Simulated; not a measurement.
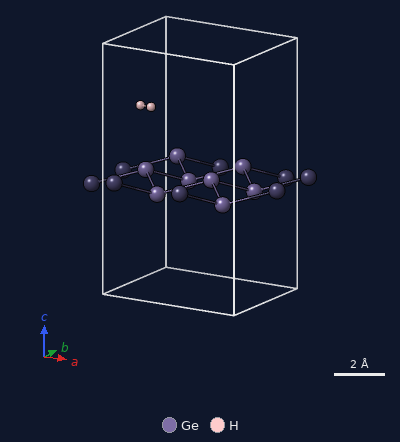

*The structure as given in the input (ball-and-stick view of the cell of the calculation, with the vacuum cut short, seen slightly off an axis; neighbours outside the cell are drawn fainter). An atom can appear more than once, as a periodic image.*

# Run report: Ge4H, single-point calculation

- system: Ge4H (slab, 10 atoms in the cell)
- method: DFT PBE+D3(BJ), scalar-relativistic, plane waves, PAW, PAW set soft_1, no spin polarisation

Figures and captions count atoms from 1; the log counts them from 0 in places.

The input
```yaml
crystal:
  lattice:
    - [8.0453790286, 0.0, 0.0]
    - [-4.0226895143, 6.9675026219, 0.0]
    - [0.0, 0.0, 18.6842610465]
  atoms:
    - { symbol: Ge, position: [0.1666666667, 0.3333333333, 0.2507062514] }
    - { symbol: Ge, position: [0.1666666667, 0.8333333333, 0.2507062514] }
    - { symbol: Ge, position: [0.6666666667, 0.3333333333, 0.2507062514] }
    - { symbol: Ge, position: [0.6666666667, 0.8333333333, 0.2507062514] }
    - { symbol: Ge, position: [0.3333333333, 0.1666666667, 0.2140839282] }
    - { symbol: Ge, position: [0.3333333333, 0.6666666667, 0.2140839282] }
    - { symbol: Ge, position: [0.8333333333, 0.1666666667, 0.2140839282] }
    - { symbol: Ge, position: [0.8333333333, 0.6666666667, 0.2140839282] }
    - { symbol: H, position: [0.1262708073, 0.3333333333, 0.3898608047] }
    - { symbol: H, position: [0.2070625261, 0.3333333333, 0.3898608047] }
basis:
  ecutwfc: 420
kpoints:
  mp_grid: { grid: [6, 6, 1] }
hamiltonian:
  xc: pbe
  pseudopotentials: { kind: paw, paw: { folder: soft_1 } }
  dispersion: d3bj
scf:
  occupations: { method: gaussian, width: 0.1 }
output:
  forces: true
  eigenvalues: true
  write_density: true
  write_potential: true
  elf: true
  volumetric_format: npy
efield:
  axis: 3
  dipole_correction: true
  ramp_width: 0.04
```

Run on 2 threads of Arm Neoverse N1, 98 GiB of memory available, shared host.

Launch command:
```bash
dft run input.yaml --threads 2 --pin off --max-ram 6144MiB --backend cpu --events-out ev --progress --plain --runs-dir out
```

Output
```
Engine: dft, aarch64-unknown-linux-gnu
Pseudopotentials: kind: paw
Pseudopotential: Ge, paw, valence charge 14, recommended cutoff 420 eV (normal), [file]
Pseudopotential: H, paw, valence charge 1, recommended cutoff 420 eV (normal), [file]
Functional definition: PBE
  parameter kappa = 0.804
  parameter beta = 0.06672455060314922
  exchange = pbe_x(kappa = kappa, mu = beta*pi^2/3)
  correlation = pbe_c(beta = beta)
Crystal: 10 atoms, lattice volume = 1047.369 Å³
Basis set: ecut = 420 eV, 20493 PW (Γ), exchange–correlation on 108×108×250 points (8 copies of the dense FFT grid, shifted against one another)
Bands: 69, of which v1, the nominal top of the filled ones, is band 57 counted from 1 (56 counted from 0)
Symmetry: 2 space group operations
Space group: Cm (ITA 8), of the structure as read, at distance tolerance 1.0e-4 Å
k-points: 13 of 36 (time reversal used)
Non-local potential: Ge, projectors of the file, l = 0: 2, l = 1: 2, l = 2: 3, l = 3: 1
Non-local potential: H, projectors of the file, l = 0: 2, l = 1: 1
PAW form: soft (Blöchl's): semilocal exchange-correlation on the pseudo side does not see the compensation charge
PAW one-centre angular grid: Ge, 590 points (default); XC on 64 Gauss nodes
PAW one-centre angular grid: H, 110 points (default); XC on 64 Gauss nodes
Initial wavefunctions: pseudopotential atomic-orbital guess
Functional: x = pbe(κ = 0.804, μ = 0.2195149727645171), c = pbe(β = 0.06672455060314922)
SCF iter   1: F=—  HF=-34390.096197 eV  |F-HF|=—  |Δ(HF+E_count)|=         —  Δρ=2.13e-2  dr2=4.14e0  ethr=3.10e-3  p=0.000 e·Å  D=4.72e-7 V/Å  ΔV_dip=-0.00 eV  dr2_dipole=9.65e-6  V_vac-E_F(+/−)=5.55/5.55 eV  ⟨swp⟩=9.2  Hψ=3764  notcnv=0  defer=3
efield: sawtooth ramp at fractional position 0.7820 (placed from the atoms, in the widest stretch of the axis that holds none; the zero of the levels goes with the place), width 0.0400; the density the first Hamiltonian is built on has a dipole p = 0.000 e·Å; the dipole correction subtracts the counter field D = 4.72e-7 V/Å, which shifts the + side's vacuum level by -0.00 eV against the − side's; the planar-averaged density in the ramp window peaks in size at 4.0e-7 e/Å³
preconditioner: auto → LDOS  [metal: Δε(μ)=0.022 eV  Ē_g=8.281 eV  σ=0.100 eV  W_gap=0.12  n_scr=124 (ndim 8)  ℏωp=6.7 eV  f_vac=0.710  D(μ)=1.24/eV (n_scr^D=2)  β→1.0]
SCF iter   2: F=—  HF=-34388.895996 eV  |F-HF|=—  |Δ(HF+E_count)|=    1.20e0  Δρ=5.72e-3  dr2=3.50e-1  ethr=3.10e-3  p=0.068 e·Å  D=1.18e-2 V/Å  ΔV_dip=-0.22 eV  dr2_dipole=3.99e-4  V_vac-E_F(+/−)=4.06/4.28 eV  ⟨swp⟩=3.1  Hψ=1433  notcnv=0  defer=66
SCF iter   3: F=—  HF=-34388.765552 eV  |F-HF|=—  |Δ(HF+E_count)|=   1.30e-1  Δρ=9.08e-4  dr2=1.49e-2  ethr=3.07e-4  p=0.072 e·Å  D=1.25e-2 V/Å  ΔV_dip=-0.23 eV  dr2_dipole=4.48e-4  V_vac-E_F(+/−)=4.32/4.56 eV  ⟨swp⟩=3.0  Hψ=1358  notcnv=0  defer=66
SCF iter   4: F=—  HF=-34388.761680 eV  |F-HF|=—  |Δ(HF+E_count)|=   3.87e-3  Δρ=2.21e-4  dr2=1.89e-3  ethr=1.30e-5  p=0.055 e·Å  D=9.50e-3 V/Å  ΔV_dip=-0.18 eV  dr2_dipole=2.14e-4  V_vac-E_F(+/−)=4.31/4.48 eV  ⟨swp⟩=3.0  Hψ=1652  notcnv=0  defer=66
SCF iter   5: F=—  HF=-34388.761303 eV  |F-HF|=—  |Δ(HF+E_count)|=   3.77e-4  Δρ=7.94e-5  dr2=1.95e-4  ethr=1.66e-6  p=0.065 e·Å  D=1.13e-2 V/Å  ΔV_dip=-0.21 eV  dr2_dipole=1.89e-5  V_vac-E_F(+/−)=4.28/4.49 eV  ⟨swp⟩=2.0  Hψ=1573  notcnv=0  defer=66
SCF iter   6: F=—  HF=-34388.761281 eV  |F-HF|=—  |Δ(HF+E_count)|=   2.20e-5  Δρ=2.38e-5  dr2=6.85e-6  ethr=1.71e-7  p=0.063 e·Å  D=1.10e-2 V/Å  ΔV_dip=-0.20 eV  dr2_dipole=3.30e-7  V_vac-E_F(+/−)=4.28/4.49 eV  ⟨swp⟩=2.0  Hψ=975  notcnv=0  defer=66
SCF iter   7: F=—  HF=-34388.761164 eV  |F-HF|=—  |Δ(HF+E_count)|=   1.17e-4  Δρ=6.94e-6  dr2=6.93e-7  ethr=6.01e-9  p=0.063 e·Å  D=1.09e-2 V/Å  ΔV_dip=-0.20 eV  dr2_dipole=1.61e-8  V_vac-E_F(+/−)=4.28/4.49 eV  ⟨swp⟩=2.0  Hψ=1615  notcnv=0  defer=66
SCF iter   8: F=-34388.761165 eV  HF=-34388.761165 eV  |F-HF|=4.44e-8  |Δ(HF+E_count)|=   6.81e-7  Δρ=1.65e-6  dr2=5.05e-8  ethr=8.77e-11  p=0.063 e·Å  D=1.09e-2 V/Å  ΔV_dip=-0.20 eV  dr2_dipole=4.72e-9  V_vac-E_F(+/−)=4.28/4.49 eV  ⟨swp⟩=22.1  Hψ=7622  notcnv=0
SCF 1 converged in 8 iterations: F = -34388.761165 eV  dr2 = 5.05e-8
  greatest PAW one-centre occupation: 0.998 electrons in one spin orbital (limit 2), on the Ge atom at site 1 (counted from 0), in its partial waves of l = 2
WARN: The output density's exchange-correlation potential varies sharply where the density is thin. Do not read a vacuum level from v_tot or v_xc, or from such a field of the output density. On a cell that repeats whose density bears no net charge and no dipole along the vacuum's axis use v_es (v_loc + v_h of the components); under efield.dipole_correction with no amplitude use v_es + v_field, which holds any external_charges[].barrier, or the levels of the report's work_function block, which leave it out; under a non-zero efield.amplitude the vacuum is tilted and has no level; on a cell that repeats and bears such a dipole with no correction it is tilted too, and efield.dipole_correction with no amplitude gives each side of its ramp a level where efield: is served; in a cell that repeats whose density bears a net charge (total_charge, or a fill off its count) it is curved and has none; of a slab under crystal.periodic whose density bears no net charge use v_es, which has a level on each side, short of where the two are joined; of another it falls or rises all the way out and has none; of a slab beside external_charges read slab_vacuum_level instead, which it has where they leave it neutral. The grid or the basis barely resolves most such structure, and the values can differ between equally converged runs; as a rule a tighter scf.convergence.dr2_threshold does not remove it. Where the density itself ripples (under the LDA too) a higher basis.ecutwfc lessens it. The files hold the spikes' plane waves up to the density's cutoff. Files: v_tot_of_output_density and the like, and their columns of v_z.tsv (output.write_potential); v_xc_of_output_density and the like, and their columns of v_comp_z.tsv (output.write_potential_components). Measured: with its Gaussian average of σ = 0.25 Å subtracted twice, the exchange-correlation potential is over 0.1 eV at 323 of the grid points where the equally averaged density (valence and model cores) is under 1e-3 e/Å³, and 0.305 eV at the most among them, at an averaged density of 9.7e-4 e/Å³. The input density's (outcome.potential() and, of a run that writes arrays, v_tot and v_xc) is over 0.1 eV, so measured, at 353 points of its own thin density, 0.305 eV at the most. See output.write_potential in the manual, Limitations
SCF converged after 8 iterations
Free energy (F): -34388.761165 eV
Harris-Foulkes:  -34388.761165 eV  (|F-HF|=4.44e-8)
Internal energy: -34388.755172 eV  (E = F + TS)
E sigma→0 (E₀):  -34388.758168 eV
Entropy (-TS):   -0.005993 eV (-0.599 meV/atom)
Fermi energy:    -2.151161 eV
Dipole field:    D = 0.010869 V/Å  (p = 0.062912 e·Å, saw-weighted, corrected)
Work function:   Φ+ = 4.2843 eV   Φ− = 4.4874 eV
Levels:          The Fermi level and band energies are counted from a zero that moves with the ramp; work functions are not
--- Per-component energies (eV) ---
  E_band       = -2367.710272
  E_kinetic    = 761.696939
  E_local      = -68085.740293  (includes V_loc(G=0)·N_el)
  E_nonlocal   = 1729.651125
  E_hartree    = 33033.174749
  E_xc         = -586.751462
  E_vxc        = -536.676941  (∫ρ·V_xc dr)
  E_paw        = -16091.664279  (= ΣΔE_a)
  E_vpaw       = -2304.534720  (= ΣTr[D̂ρ^β])
  E_aug_tail   = -0.002472  (compensation charges beyond the density's cutoff)
  E_efield     = 0.000342  (sawtooth field / dipole correction)
  E_vefield    = 1.547531  (∫n·V_field dr)
  E_ewald      = 14852.182716
  E_disp       = -1.302538  (pairwise vdW)
  E_smearing   = -0.005993  (= −TS)
  E_closure    = -0.000000  (closes the sum)
  Σ components = -34388.761165   (vs F -34388.761165, Δ=0.00e0)
--- Forces (eV/Å), atoms counted from 1 ---
  atom   1  Ge     0.00000000     0.00372915    -0.37196172
  atom   2  Ge     0.00173839    -0.00014456     0.02977867
  atom   3  Ge     0.00000000    -0.00036560     0.03161421
  atom   4  Ge    -0.00173839    -0.00014456     0.02977867
  atom   5  Ge     0.01411901    -0.00871542    -0.05285531
  atom   6  Ge     0.00000000     0.01700961    -0.05253390
  atom   7  Ge    -0.01411901    -0.00871542    -0.05285531
  atom   8  Ge     0.00000000     0.00080017    -0.00180790
  atom   9  H     -4.87146952    -0.00172609     0.22052886
  atom  10  H      4.87146952    -0.00172609     0.22052886
  max |Σ_I F_I| component: 2.15e-4 eV/Å
--- Band table (eV; the first three rows and the last of 13) ---
  k-point 0: bands = ["-26.7117", "-26.7108", "-26.7102", "-26.6824", "-26.6783", "-26.6781", "-26.6700", "-26.6698", "-26.6676", "-26.6622", "-26.6620", "-26.6287", "-26.6287", "-26.6167", "-26.5937", "-26.5937", "-26.5752", "-26.5746", "-26.5744", "-26.5743", "-26.5382", "-26.4980", "-26.4978", "-26.4923", "-26.4822", "-26.4820", "-26.4789", "-26.4639", "-26.4582", "-26.4580", "-26.4276", "-26.4275", "-26.3984", "-26.3979", "-26.3789", "-26.3786", "-26.3760", "-26.3382", "-26.3380", "-26.3309", "-13.4865", "-11.4771", "-11.4157", "-11.4152", "-9.7391", "-9.5764", "-9.5750", "-9.0629", "-5.6283", "-4.1707", "-4.1677", "-4.1555", "-3.3428", "-3.3395", "-3.2517", "-2.6150", "-2.6134", "-1.5863", "-1.5053", "-1.4941", "-1.4053", "-0.5112", "-0.5093", "-0.4911", "0.2960", "1.7226", "1.7289", "1.9400", "2.2465"]
  k-point 1: bands = ["-26.7146", "-26.7115", "-26.7095", "-26.6874", "-26.6821", "-26.6783", "-26.6725", "-26.6694", "-26.6652", "-26.6623", "-26.6597", "-26.6319", "-26.6245", "-26.6122", "-26.5919", "-26.5909", "-26.5753", "-26.5744", "-26.5699", "-26.5671", "-26.5344", "-26.4984", "-26.4978", "-26.4924", "-26.4830", "-26.4817", "-26.4786", "-26.4677", "-26.4605", "-26.4591", "-26.4361", "-26.4361", "-26.3960", "-26.3952", "-26.3846", "-26.3818", "-26.3761", "-26.3393", "-26.3300", "-26.3254", "-13.4101", "-11.7598", "-11.4860", "-11.4497", "-9.6386", "-9.4763", "-9.2350", "-8.9482", "-5.6846", "-4.5694", "-4.5672", "-4.0921", "-3.5414", "-3.4738", "-3.2414", "-3.1701", "-2.7755", "-1.4343", "-1.3827", "-1.2231", "-0.7191", "-0.3720", "0.0180", "0.0279", "0.3288", "1.6242", "2.0103", "2.0167", "2.3197"]
  k-point 2: bands = ["-26.7186", "-26.7134", "-26.7100", "-26.6935", "-26.6863", "-26.6783", "-26.6770", "-26.6718", "-26.6655", "-26.6613", "-26.6519", "-26.6374", "-26.6167", "-26.6078", "-26.5885", "-26.5860", "-26.5763", "-26.5745", "-26.5566", "-26.5484", "-26.5238", "-26.5011", "-26.4996", "-26.4956", "-26.4874", "-26.4817", "-26.4752", "-26.4746", "-26.4635", "-26.4612", "-26.4512", "-26.4506", "-26.4065", "-26.4056", "-26.3815", "-26.3732", "-26.3714", "-26.3454", "-26.3194", "-26.3162", "-13.1825", "-12.3124", "-11.5480", "-11.5115", "-9.5089", "-9.2681", "-9.0222", "-8.1352", "-6.0922", "-5.1540", "-5.1531", "-4.2390", "-3.9432", "-3.8791", "-3.2116", "-3.1432", "-3.1348", "-1.2451", "-1.1961", "-0.7934", "-0.1353", "-0.0274", "0.3707", "1.2388", "1.2577", "1.8673", "2.2366", "2.3748", "2.4208"]
  k-point 12: bands = ["-26.7216", "-26.7135", "-26.7101", "-26.6956", "-26.6864", "-26.6814", "-26.6788", "-26.6720", "-26.6675", "-26.6569", "-26.6485", "-26.6412", "-26.6142", "-26.6085", "-26.5899", "-26.5789", "-26.5745", "-26.5701", "-26.5554", "-26.5342", "-26.5156", "-26.5055", "-26.5021", "-26.4990", "-26.4934", "-26.4803", "-26.4751", "-26.4713", "-26.4681", "-26.4614", "-26.4604", "-26.4535", "-26.4265", "-26.3967", "-26.3827", "-26.3771", "-26.3600", "-26.3438", "-26.3267", "-26.3065", "-12.9578", "-12.5189", "-12.0931", "-11.0023", "-9.8791", "-9.2398", "-8.3752", "-7.6736", "-6.6469", "-5.7153", "-4.8192", "-4.3003", "-4.1601", "-3.9464", "-3.6583", "-3.6048", "-2.6715", "-1.6554", "-0.5924", "-0.3022", "0.1736", "0.3543", "0.4718", "1.3182", "1.7088", "2.1488", "2.2955", "2.4136", "2.5837"]
```

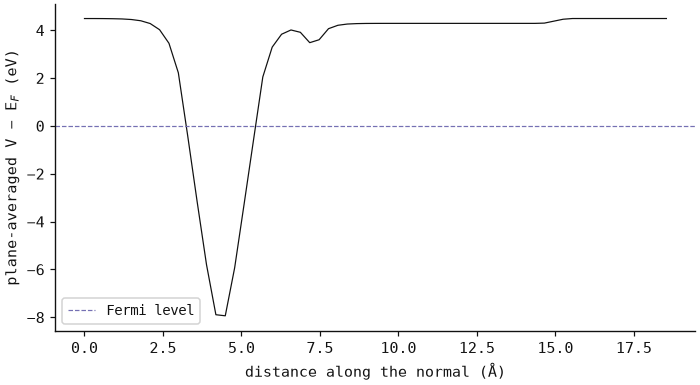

*Plane average of the electrostatic potential energy of an electron across the cell, from the Fermi level.*

The vacuum level lies 4.28 eV above the Fermi level on the upper side and 4.49 eV on the lower.

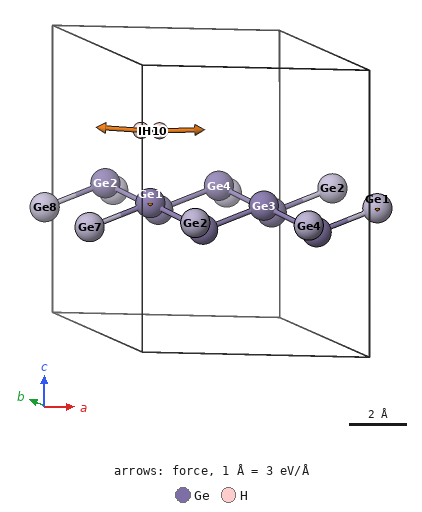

*Forces on the atoms as orange arrows (ball-and-stick view of the cell of the calculation, with the vacuum cut short, seen slightly off an axis; neighbours outside the cell are drawn fainter; atoms are numbered from 1 in the order of the input); the smallest are left out.*

The largest act on H9, H10 (4.88 eV/Å). The geometry is not a stationary point of this energy.

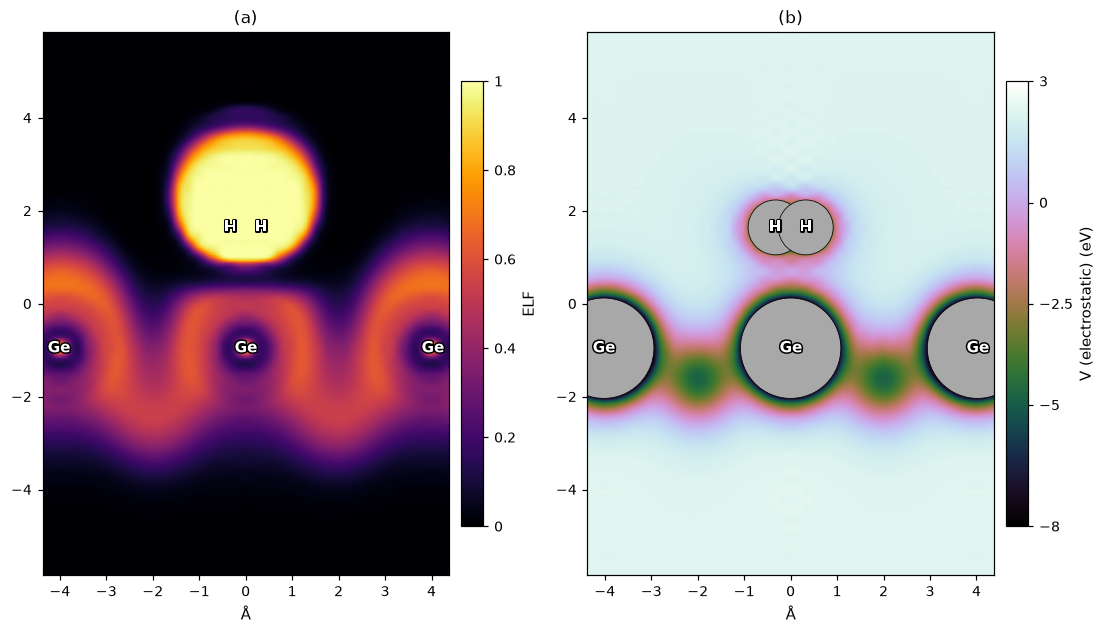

*(a) electron localisation function; (b) electrostatic potential energy of an electron on the (010) plane of the calculation cell, a cut from vacuum to vacuum. Grey discs, where drawn, cover atomic cores.*

H–H (0.65 Å): the ELF peaks at about 1 between the atoms; a covalent bond by its length. The strong features right at Ge lie inside the PAW spheres (semicore, d or f shells) and say nothing about bonding. Core electrons are frozen (PAW), so the fields are smoothed inside the atomic spheres.

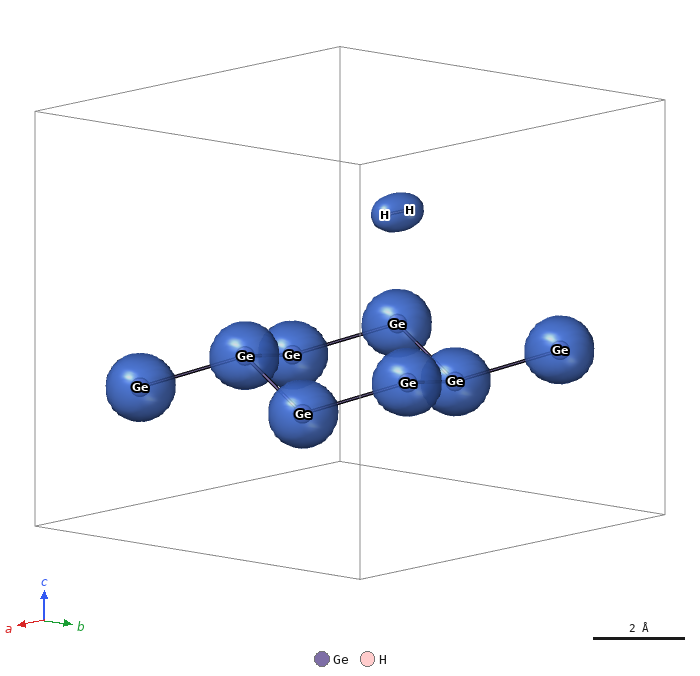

*Isosurface of the valence charge density (pseudo) at 0.8 e/Å³ (blue), seen at an oblique angle. Sticks mark near contacts.*

At this value the density breaks into separate islands; it holds about 70 % of the electrons treated as valence (semicore included). It is pinched off along the Ge–Ge (2.42 Å) contacts. On the grid the lowest density along these lines, outside the cores, is 2.2 e/Å³ (H–H, 0.65 Å) and 0.52 e/Å³ (Ge–Ge, 2.42 Å).

Results in brief

| quantity | value |
| --- | --- |
| outcome | converged |
| electrons treated | 114 |
| free energy | −34388.7612 eV |
| work function, top face | 4.28 eV |
| work function, bottom face | 4.49 eV |
| Fermi energy | −2.151 eV |
| gap on the k-point mesh | 0.04 eV |
| work function (upper face) | 4.28 eV |
| largest force (length of the vector) | 4.876 eV/Å |
| wall time | 89 s (CPU time 2.9 min) |
| peak memory | 1.5 GiB |

Remarks

Warnings of the run: the exchange-correlation potential is rough where the density is thin.
